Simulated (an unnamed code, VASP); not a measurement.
# Si3H (H-terminated Si(111)): VASP beside the unnamed code

Wanted: the spread between two codes on one cell, functional and k mesh. The structure shown is the end of the VASP relaxation below.

Method: plane waves, with VASP 6.6.1 beside it; single point at PBE and band structure at PBE, in the unnamed code.

## (1) The starting structure

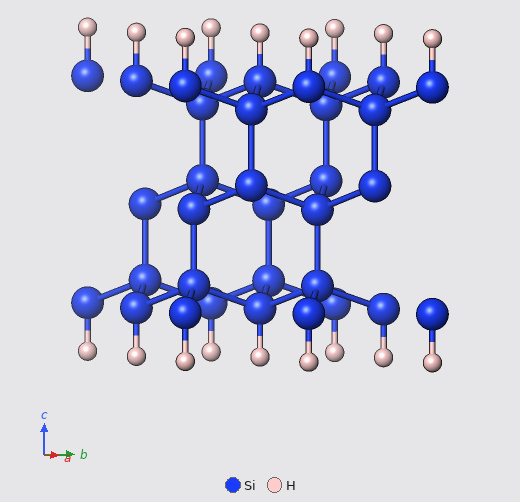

Start, viewed from the side, with the c axis up; silicon blue, hydrogen pink. 2×2×1 cells are drawn. Some periodic images of atoms are drawn too.

The cell holds 8 atoms: 6 Si and 2 H. Its edges and angles: a = 3.867 Å, b = 3.867 Å, c = 26.044 Å, α = 90.0°, β = 90.0°, γ = 60.0°. It derives from Si. As first built, before any earlier steps moved the atoms: 6 layers of Si at this functional's lattice, H on top and H below. Vacuum lies along c.

As a file:

```xyz
8
Lattice="3.8669 0.0000 0.0000 1.9335 3.3489 0.0000 0.0000 0.0000 26.0440" Properties=species:S:1:pos:R:3
Si    0.0000    0.0000    9.4919
Si    1.9335    1.1163   10.2565
Si    1.9335    1.1163   12.6247
Si    3.8669    2.2326   13.4193
Si    3.8669    2.2326   15.7875
Si    0.0000    0.0000   16.5521
H     0.0000    0.0000    7.9846
H     0.0000    0.0000   18.0594
```

## (2) VASP: relaxation, PBE

This run makes the geometry at which the two programs are then compared.

Lines of VASP's logs that name or quote its potential files are left out.

File INCAR:

```
SYSTEM = Si3H
PREC = Normal
ENCUT = 320
EDIFF = 1E-05
NELM = 120
ISMEAR = 0
SIGMA = 0.03
LREAL = .FALSE.
ALGO = Fast
GGA = PE
NBANDS = 21
LORBIT = 11
LWAVE = .FALSE.
LCHARG = .FALSE.
KPAR = 4
IBRION = 2
NSW = 60
ISIF = 2
EDIFFG = -0.03
POTIM = 0.4
MAXMIX = 40
IDIPOL = 3
LDIPOL = .TRUE.
DIPOL = 0.5 0.5 0.5
```

File POSCAR:

```
Si3H
1.0
    3.8669468306      0.0000000000      0.0000000000
    1.9334734153      3.3488741904      0.0000000000
    0.0000000000      0.0000000000     26.0440349481
Si H
6 2
Direct
    0.0000000000      0.0000000000      0.3636149300
    0.3333333300      0.3333333300      0.3939227200
    0.3333333300      0.3333333300      0.4848461000
    0.6666666700      0.6666666700      0.5151539000
    0.6666666700      0.6666666700      0.6060772800
    0.0000000000      0.0000000000      0.6363850700
    0.0000000000      0.0000000000      0.3071720700
    0.0000000000      0.0000000000      0.6928279300
```

File KPOINTS:

```
Automatic mesh
0
Gamma
9 9 1
0 0 0
```

PAW data sets: Si and H (PBE family, release 64).

Started as:

```
$ mpirun -np 4 vasp_std
```

Numbers of over 12 decimals in the logs are rounded to 6 here.

The program printed:

```text
[banner, memory and clock lines left out]
running    4 mpi-ranks, on    1 nodes
 distrk:  each k-point on    1 cores,    4 groups
 distr:  one band on    1 cores,    1 groups

 POSCAR found type information on POSCAR SiH
 POSCAR found :  2 types and       8 ions
 LDA part: xc-table for (Slater+PW92), standard interpolation
 POSCAR, INCAR and KPOINTS ok, starting setup
 FFT: planning ... GRIDC
 FFT: planning ... GRID_SOFT
 FFT: planning ... GRID
 WAVECAR not read
 entering main loop
       N       E                     dE             d eps       ncg     rms          rms(c)
DAV:   1     0.866028009116E+02    0.86603E+02   -0.67660E+03   504   0.614E+02
DAV:   2    -0.322983721013E+02   -0.11890E+03   -0.11642E+03   735   0.141E+02
DAV:   3    -0.400318122599E+02   -0.77334E+01   -0.76665E+01   604   0.376E+01
DAV:   4    -0.402544196729E+02   -0.22261E+00   -0.22239E+00   830   0.795E+00
DAV:   5    -0.402587589333E+02   -0.43393E-02   -0.43392E-02   785   0.950E-01    0.979E+00
RMM:   6    -0.394730878060E+02    0.78567E+00   -0.37356E-01   504   0.247E+00    0.581E+00
RMM:   7    -0.390983087626E+02    0.37478E+00   -0.10271E+00   536   0.427E+00    0.620E-01
RMM:   8    -0.390887478843E+02    0.95609E-02   -0.88273E-02   511   0.139E+00    0.250E-01
RMM:   9    -0.390874383929E+02    0.13095E-02   -0.19281E-02   520   0.680E-01    0.198E-01
RMM:  10    -0.390865578673E+02    0.88053E-03   -0.56153E-03   539   0.370E-01    0.114E-01
RMM:  11    -0.390860495471E+02    0.50832E-03   -0.30321E-03   521   0.222E-01    0.480E-02
RMM:  12    -0.390861732410E+02   -0.12369E-03   -0.65631E-04   541   0.124E-01    0.267E-02
RMM:  13    -0.390869246696E+02   -0.75143E-03   -0.31111E-04   504   0.810E-02    0.196E-02
RMM:  14    -0.390870896458E+02   -0.16498E-03   -0.12193E-04   468   0.476E-02    0.729E-03
RMM:  15    -0.390872988759E+02   -0.20923E-03   -0.24846E-05   395   0.273E-02    0.377E-03
RMM:  16    -0.390873685559E+02   -0.69680E-04   -0.13108E-05   366   0.176E-02    0.198E-03
RMM:  17    -0.390874271503E+02   -0.58594E-04   -0.67227E-06   346   0.115E-02    0.116E-03
RMM:  18    -0.390874430622E+02   -0.15912E-04   -0.19966E-06   321   0.694E-03    0.156E-03
RMM:  19    -0.390874581130E+02   -0.15051E-04   -0.97538E-07   261   0.483E-03    0.500E-04
RMM:  20    -0.390874657519E+02   -0.76389E-05   -0.54657E-07   238   0.421E-03
   1 F= -.39087466E+02 E0= -.39087466E+02  d E =-.390875E+02
[...]
2 F= -.39107808E+02 E0= -.39107808E+02  d E =-.203425E-01
[...]
3 F= -.39113508E+02 E0= -.39113508E+02  d E =-.260420E-01
[...]
4 F= -.39113499E+02 E0= -.39113499E+02  d E =-.260333E-01
 curvature:  -0.37 expect dE=-0.920E-04 dE for cont linesearch -0.106E-04
 ZBRENT: accuracy reached
 trial: gam= 0.02199 g(F)=  0.246E-03 g(S)=  0.000E+00 ort =-0.150E-02 (trialstep = 0.937E+00)
 search vector abs. value=  0.219E-03
 bond charge predicted
       N       E                     dE             d eps       ncg     rms          rms(c)
DAV:   1    -0.391136198096E+02   -0.12130E-03   -0.18801E-03   599   0.211E-01    0.191E-02
RMM:   2    -0.391136086005E+02    0.11209E-04   -0.10175E-04   509   0.586E-02    0.147E-02
RMM:   3    -0.391136284883E+02   -0.19888E-04   -0.25881E-05   388   0.307E-02    0.844E-03
RMM:   4    -0.391136300373E+02   -0.15489E-05   -0.10385E-05   330   0.175E-02
   5 F= -.39113630E+02 E0= -.39113630E+02  d E =-.131000E-03
 trial-energy change:   -0.000131  1 .order   -0.000129   -0.000200   -0.000057
 step:   1.3143(harm=  1.3143)  dis= 0.00195  next Energy=   -39.113639 (dE=-0.140E-03)
 reached required accuracy - stopping structural energy minimisation
```

OUTCAR, selected parts (step 2):

```text
ion  position               nearest neighbor table
   1  0.000  0.000  0.364-   7 1.47   2 2.37   2 2.37   2 2.37
   2  0.333  0.333  0.394-   1 2.37   1 2.37   1 2.37   3 2.37
   3  0.333  0.333  0.485-   2 2.37   4 2.37   4 2.37   4 2.37
   4  0.667  0.667  0.515-   5 2.37   3 2.37   3 2.37   3 2.37
   5  0.667  0.667  0.606-   6 2.37   6 2.37   6 2.37   4 2.37
   6  0.000  0.000  0.636-   8 1.47   5 2.37   5 2.37   5 2.37
   7  0.000  0.000  0.307-   1 1.47
   8  0.000  0.000  0.693-   6 1.47

  LATTYP: Found a hexagonal cell.
 ALAT       =     3.8669468306
 C/A-ratio  =     6.7350382844

 Subroutine GETGRP returns: Found 12 space group operations
 (whereof 12 operations were pure point group operations)

The static configuration has the point symmetry D_3d.

 Found     12 irreducible k-points:

   k-points           NKPTS =     12   k-points in BZ     NKDIM =     12   number of bands    NBANDS=     21

   dimension x,y,z NGX =    18 NGY =   18 NGZ =  120
   dimension x,y,z NGXF=    36 NGYF=   36 NGZF=  240

   ENCUT  =  320.0 eV  23.52 Ry    4.85 a.u.   5.64  5.64 37.99*2*pi/ulx,y,z

   NELECT =      26.0000    total number of electrons

 k-points in reciprocal lattice and weights: Automatic mesh
   0.00000000  0.00000000  0.00000000       0.012
   0.11111111 -0.00000000  0.00000000       0.074
   0.22222222 -0.00000000  0.00000000       0.074
   0.33333333 -0.00000000  0.00000000       0.074
   0.44444444 -0.00000000  0.00000000       0.074
   0.22222222  0.11111111  0.00000000       0.074
   0.33333333  0.11111111  0.00000000       0.148
   0.44444444  0.11111111  0.00000000       0.148
  -0.44444444  0.11111111  0.00000000       0.074
   0.44444444  0.22222222  0.00000000       0.074
  -0.44444444  0.22222222  0.00000000       0.148
  -0.33333333  0.33333333  0.00000000       0.025

 dipolmoment           0.000000      0.000000      0.000000 electrons x Angstroem

 average (electrostatic) potential at core
       1 -89.8480       2 -89.8391       3 -89.9161       4 -89.9161       5 -89.8391
       6 -89.8480       7 -37.3023       8 -37.3023

 E-fermi :  -0.8430

 k-point     1 :       0.0000    0.0000    0.0000
  band No.  band energies     occupation
    ...
      9      -1.8433      2.00000
     10      -1.4542      2.00000
     11      -1.4542      2.00000
     12      -0.9950      2.00000
     13      -0.9950      2.00000
     14       0.7738      0.00000
     15       1.1289      0.00000
     16       1.5839      0.00000
     17       2.1227      0.00000
     18       2.1227      0.00000
    ...

 k-point     2 :       0.1111   -0.0000    0.0000
  band No.  band energies     occupation
    ...
      9      -2.1518      2.00000
     10      -2.0395      2.00000
     11      -1.9082      2.00000
     12      -1.6996      2.00000
     13      -1.1785      2.00000
     14       1.4253      0.00000
     15       1.4888      0.00000
     16       1.8820      0.00000
     17       2.1977      0.00000
     18       2.4372      0.00000
    ...

 k-point     3 :       0.2222   -0.0000    0.0000
  band No.  band energies     occupation
    ...
      9      -3.2124      2.00000
     10      -2.6965      2.00000
     11      -2.2213      2.00000
     12      -2.1928      2.00000
     13      -1.6060      2.00000
     14       0.7890      0.00000
     15       1.2398      0.00000
     16       1.7215      0.00000
     17       2.5121      0.00000
     18       2.9169      0.00000
    ...

  Total       -0.1872524     -0.1872524     -0.6540955     -0.0000000     -0.0000000      0.0000000
  in kB       -0.8895344     -0.8895344     -3.1072518     -0.0000000     -0.0000000      0.0000000
  external PRESSURE =      -1.6287736 kB  Pullay stress =       0.0000000 kB

  energy-cutoff  :      320.00
  volume of cell :      337.27
      direct lattice vectors                 reciprocal lattice vectors
     3.866946831  0.000000000  0.000000000     0.258601952 -0.149303907  0.000000000
     1.933473415  3.348874190  0.000000000     0.000000000  0.298607814  0.000000000
     0.000000000  0.000000000 26.044034948     0.000000000  0.000000000  0.038396508

 POSITION                                       TOTAL-FORCE (eV/Angst)
 -----------------------------------------------------------------------------------
      1.93347      3.34887      9.49191        -0.000000      0.000000     -0.000965
      1.93347      1.11629     10.25651         0.000000      0.000000      0.013028
      1.93347      1.11629     12.62474        -0.000000     -0.000000     -0.000805
      3.86695      2.23258     13.41930         0.000000      0.000000      0.000805
      3.86695      2.23258     15.78752        -0.000000     -0.000000     -0.013028
      1.93347      3.34887     16.55212         0.000000     -0.000000      0.000965
      5.80042      3.34887      7.98464         0.000000     -0.000000      0.028972
      0.00000      0.00000     18.05939        -0.000000     -0.000000     -0.028972
 -----------------------------------------------------------------------------------
    total drift:                               -0.000000      0.000000      0.000000

  FREE ENERGIE OF THE ION-ELECTRON SYSTEM (eV)
  ---------------------------------------------------
  free  energy   TOTEN  =       -39.1136300373 eV

  energy  without entropy=      -39.1136300373  energy(sigma->0) =      -39.11363004

 reached required accuracy - stopping structural energy minimisation

 vacuum level on the upper side and lower side of the slab         3.558         3.558

 total charge
# of ion       s       p       d       tot
------------------------------------------
    1        0.742   0.960   0.000   1.702
    2        0.746   0.947   0.000   1.694
    3        0.749   0.932   0.000   1.681
    4        0.749   0.932   0.000   1.681
    5        0.746   0.947   0.000   1.694
    6        0.742   0.960   0.000   1.702
    7        0.560   0.012   0.000   0.572
    8        0.560   0.012   0.000   0.572
--------------------------------------------------
tot          5.594   5.702   0.000  11.297

[... 3 further parts left out ...]
```

CONTCAR:

```
Si3H
   1.00000000000000
     3.8669468305999999    0.0000000000000000    0.0000000000000000
     1.9334734152999999    3.3488741904000001    0.0000000000000000
     0.0000000000000000    0.0000000000000000   26.0440349480999984
  Si              H
     6     2
Direct
     0.0000000000000000    1.0000000000000000    0.3644563621149189
     0.3333333300000021    0.3333333300000021    0.3938142839916910
     0.3333333300000021    0.3333333300000021    0.4847459216434958
     0.6666666699999979    0.6666666699999979    0.5152540783565043
     0.6666666699999979    0.6666666699999979    0.6061857160083091
     0.0000000000000000    1.0000000000000000    0.6355436378850811
     1.0000000000000000    1.0000000000000000    0.3065824226272945
     0.0000000000000000    0.0000000000000000    0.6934175773727055
```

## (3) the unnamed code: single point, PBE

The unnamed code runs on its default PAW (the set named soft_2) files.

The same cell, functional, mesh and smearing now go to the unnamed code, which takes its cutoff from its data sets.

File input.yaml:

```yaml
crystal:
  lattice:
    - [3.86694683, 0.0, 0.0]
    - [1.93347342, 3.34887419, 0.0]
    - [0.0, 0.0, 26.04403495]
  atoms:
    - { symbol: Si, position: [0.0, 0.0, 0.36445636] }
    - { symbol: Si, position: [0.33333333, 0.33333333, 0.39381428] }
    - { symbol: Si, position: [0.33333333, 0.33333333, 0.48474592] }
    - { symbol: Si, position: [0.66666667, 0.66666667, 0.51525408] }
    - { symbol: Si, position: [0.66666667, 0.66666667, 0.60618572] }
    - { symbol: Si, position: [0.0, 0.0, 0.63554364] }
    - { symbol: H, position: [0.0, 0.0, 0.30658242] }
    - { symbol: H, position: [0.0, 0.0, 0.69341758] }
hamiltonian:
  xc: pbe
  pseudopotentials: { kind: paw }
kpoints:
  mp_grid: { grid: [9, 9, 1] }
scf:
  occupations: { method: gaussian, width: 0.03 }
  n_extra_bands: 6
efield:
  axis: 3
  dipole_correction: true
  ramp_width: 0.04
output:
  forces: true
  eigenvalues: true
```

Started as:

```
$ dft run input.yaml --threads 4 --pin off --max-ram 9216MiB --backend cpu --events-out ev --progress --plain --runs-dir out
```

The program printed:

```text
scf.n_extra_bands = 6 over 13 filled bands (N_el = 26.0): the run solves 19 bands
Engine: dft, aarch64-unknown-linux-gnu
Pseudopotentials: kind: paw
Pseudopotential: Si, paw, valence charge 4, recommended cutoff 420 eV (normal), Si.paw
Pseudopotential: H, paw, valence charge 1, recommended cutoff 420 eV (normal), H.paw
Functional definition: PBE
  parameter kappa = 0.804
  parameter beta = 0.066725
  exchange = pbe_x(kappa = kappa, mu = beta*pi^2/3)
  correlation = pbe_c(beta = beta)
Crystal: 8 atoms, lattice volume = 337.268 Å³
Basis set: ecut = 420 eV, 6663 PW (Γ), exchange–correlation on 54×54×360 points (8 copies of the dense FFT grid, shifted against one another)
Bands: 19, of which v1, the nominal top of the filled ones, is band 13 counted from 1 (12 counted from 0)
Symmetry: 6 space group operations
k-points: 12 of 81 (time reversal used)
Non-local potential: Si, projectors of the file, l = 0: 2, l = 1: 2, l = 2: 2
Non-local potential: H, projectors of the file, l = 0: 2, l = 1: 1
PAW form: soft (Blöchl's): semilocal exchange-correlation on the pseudo side does not see the compensation charge
PAW one-centre angular grid: Si, 110 points (default); XC on 64 Gauss nodes
PAW one-centre angular grid: H, 110 points (default); XC on 64 Gauss nodes
Initial density: superposition of atomic densities (neutral atoms: chi_scale 0, normalization atom), corrected by the library's trained network
Initial wavefunctions: pseudopotential atomic-orbital guess
Functional: x = pbe(κ = 0.804, μ = 0.219515), c = pbe(β = 0.066725)
SCF iter   1: F=—  HF=-3846.448388 eV  |F-HF|=—  |Δ(HF+E_count)|=         —  Δρ=1.91e-3  dr2=1.21e-1  ethr=1.77e-3  p=0.000 e·Å  D=1.18e-14 V/Å  ΔV_dip=-0.00 eV  dr2_dipole=2.89e-8  V_vac-E_F(+/−)=3.89/3.89 eV  ⟨swp⟩=10.4  Hψ=1820  notcnv=0
efield: sawtooth ramp at fractional position 0.9800 (placed from the atoms, in the widest stretch of the axis that holds none; the zero of the levels goes with the place), width 0.0400; the density the first Hamiltonian is built on has a dipole p = 0.000 e·Å; the dipole correction subtracts the counter field D = 1.18e-14 V/Å, which shifts the + side's vacuum level by -0.00 eV against the − side's; the planar-averaged density in the ramp window peaks in size at 2.1e-6 e/Å³
preconditioner: auto → none  [insulator: Δε(μ)=1.152 eV  Ē_g=7.906 eV  σ=0.030 eV  W_gap=1.00  n_scr=14 (ndim 8)  ℏωp=10.3 eV  f_vac=0.544  D(μ)=0.00/eV (n_scr^D=0)  ε∞_Penn≈2.7]
SCF iter   2: F=—  HF=-3846.499187 eV  |F-HF|=—  |Δ(HF+E_count)|=   5.08e-2  Δρ=3.21e-3  dr2=4.27e-1  ethr=4.64e-4  p=0.000 e·Å  D=8.81e-5 V/Å  ΔV_dip=-0.00 eV  dr2_dipole=7.18e-7  V_vac-E_F(+/−)=4.80/4.80 eV  ⟨swp⟩=3.9  Hψ=526  notcnv=0  defer=21  recentre
SCF iter   3: F=—  HF=-3846.429666 eV  |F-HF|=—  |Δ(HF+E_count)|=   6.95e-2  Δρ=4.45e-4  dr2=6.96e-4  ethr=4.64e-4  p=-0.000 e·Å  D=-3.28e-5 V/Å  ΔV_dip=0.00 eV  dr2_dipole=7.17e-8  V_vac-E_F(+/−)=4.22/4.22 eV  ⟨swp⟩=3.7  Hψ=464  notcnv=0  defer=22
SCF iter   4: F=—  HF=-3846.430475 eV  |F-HF|=—  |Δ(HF+E_count)|=   8.09e-4  Δρ=1.71e-4  dr2=1.78e-4  ethr=2.68e-6  p=0.000 e·Å  D=2.39e-4 V/Å  ΔV_dip=-0.01 eV  dr2_dipole=4.46e-6  V_vac-E_F(+/−)=4.24/4.25 eV  ⟨swp⟩=3.0  Hψ=518  notcnv=0  defer=20
SCF iter   5: F=—  HF=-3846.430562 eV  |F-HF|=—  |Δ(HF+E_count)|=   8.68e-5  Δρ=7.88e-5  dr2=8.73e-5  ethr=6.84e-7  p=-0.001 e·Å  D=-6.52e-4 V/Å  ΔV_dip=0.02 eV  dr2_dipole=3.43e-5  V_vac-E_F(+/−)=4.26/4.24 eV  ⟨swp⟩=2.3  Hψ=315  notcnv=0  defer=20
SCF iter   6: F=—  HF=-3846.430577 eV  |F-HF|=—  |Δ(HF+E_count)|=   1.48e-5  Δρ=6.07e-5  dr2=9.77e-5  ethr=3.36e-7  p=0.001 e·Å  D=7.51e-4 V/Å  ΔV_dip=-0.02 eV  dr2_dipole=4.50e-5  V_vac-E_F(+/−)=4.24/4.26 eV  ⟨swp⟩=2.2  Hψ=272  notcnv=0  defer=19
SCF iter   7: F=—  HF=-3846.430571 eV  |F-HF|=—  |Δ(HF+E_count)|=   5.78e-6  Δρ=8.46e-6  dr2=1.13e-6  ethr=3.36e-7  p=-0.000 e·Å  D=-5.02e-6 V/Å  ΔV_dip=0.00 eV  dr2_dipole=1.67e-9  V_vac-E_F(+/−)=4.25/4.25 eV  ⟨swp⟩=2.0  Hψ=258  notcnv=0  defer=19
SCF iter   8: F=-3846.430571 eV  HF=-3846.430571 eV  |F-HF|=4.99e-9  |Δ(HF+E_count)|=   3.48e-8  Δρ=3.85e-6  dr2=6.91e-8  ethr=3.85e-10  p=-0.000 e·Å  D=-1.15e-5 V/Å  ΔV_dip=0.00 eV  dr2_dipole=3.87e-9  V_vac-E_F(+/−)=4.25/4.25 eV  ⟨swp⟩=11.9  Hψ=1437  notcnv=0
SCF 1 converged in 8 iterations: F = -3846.430571 eV  dr2 = 6.91e-8
  greatest PAW one-centre occupation: 0.631 electrons in one spin orbital (limit 2), on the Si atom at site 3 (counted from 0), in its partial waves of l = 0
SCF converged after 8 iterations
Free energy (F): -3846.430571 eV
Harris-Foulkes:  -3846.430571 eV  (|F-HF|=4.99e-9)
Internal energy: -3846.430571 eV  (E = F + TS)
E sigma→0 (E₀):  -3846.430571 eV
Fermi energy:    -0.262870 eV
Dipole field:    D = 0.000053 V/Å  (p = 0.000099 e·Å, saw-weighted, corrected)
Work function:   Φ+ = 4.2524 eV   Φ− = 4.2538 eV
Levels:          The Fermi level and band energies are counted from a zero that moves with the ramp; work functions are not
--- Per-component energies (eV) ---
  E_band       = -147.529187
  E_kinetic    = 267.029892
  E_local      = -7917.369238  (includes V_loc(G=0)·N_el)
  E_nonlocal   = 158.485362
  E_hartree    = 3831.123781
  E_xc         = -347.647786
  E_vxc        = -301.628988  (∫ρ·V_xc dr)
  E_paw        = -3077.884849  (= ΣΔE_a)
  E_vpaw       = -16.288189  (= ΣTr[D̂ρ^β])
  E_aug_tail   = -0.002389  (compensation charges beyond the density's cutoff)
  E_efield     = 0.000000  (sawtooth field / dipole correction)
  E_vefield    = 0.000000  (∫n·V_field dr)
  E_ewald      = 3239.834656
  E_smearing   = -0.000000  (= −TS)
  E_closure    = -0.000000  (closes the sum)
  Σ components = -3846.430571   (vs F -3846.430571, Δ=0.00e0)
--- Forces (eV/Å), atoms counted from 1 ---
  atom   1  Si     0.00000000     0.00000000    -0.01077607
  atom   2  Si     0.00000000    -0.00000000     0.00842939
  atom   3  Si     0.00000000     0.00000000    -0.00199023
  atom   4  Si     0.00000000     0.00000000     0.00210656
  atom   5  Si    -0.00000000     0.00000000    -0.00859711
  atom   6  Si     0.00000000    -0.00000000     0.01070821
  atom   7  H      0.00000000    -0.00000000     0.03956272
  atom   8  H     -0.00000000     0.00000000    -0.03956056
  max |Σ_I F_I| component: 1.17e-4 eV/Å
--- Band table (eV; the first three rows and the last of 12) ---
  k-point 0: bands = [... 9 lower, -1.2957, -1.2957, -0.8375, -0.8375, 0.9254, 1.2822, 1.7345, 2.2733, ... 2 higher]
  k-point 1: bands = [... 9 lower, -1.8854, -1.7518, -1.5414, -1.0214, 1.5768, 1.6412, 2.0338, 2.3482, ... 2 higher]
  k-point 2: bands = [... 9 lower, -2.5405, -2.0678, -2.0347, -1.4492, 0.9407, 1.3930, 1.8729, 2.6616, ... 2 higher]
  k-point 11: bands = [... 9 lower, -4.3525, -3.7490, -3.0254, -3.0254, 1.6593, 1.7993, 1.7993, 3.7306, ... 2 higher]
```

Wall time 3 s (4 threads of Arm Neoverse V1, shared host); peak memory 0.54 GiB.

In the SCF lines HF is the Harris–Foulkes energy and dr2 the Hartree energy of the density residual, in eV; the loop may stop once dr2 is under the threshold and the program's other checks hold. Hψ counts applications of the Hamiltonian.

## (4) Comparison

Known differences besides the PAW data sets themselves: the cutoff is 420 eV in the unnamed code and 320 eV in VASP (PREC = Normal); VASP leaves aspherical gradient terms in its spheres out (LASPH is not set), the unnamed code keeps them. Total energies have different zeros and are not compared.

Both answers:

```tsv
quantity	unnamed code	VASP	difference
gap on the k mesh (eV)	1.150	1.155	-0.005
```

At this near-relaxed geometry the largest component of a force difference is 11 meV/Å.

(Continued in part 2 of 2.)

[Lines on the potential files, build, host, timing and source positions are cut from VASP's logs without a mark.]

[Logs are printed without paths, hosts, clocks, repeated set-up lines and the standing remarks that a program may print on its own settings, such as how far it seeks lower states.]

[Hosts, paths, dates, database ids (printed as entryN), source tags and the programs' standing remarks are cut or masked in the printed files.]
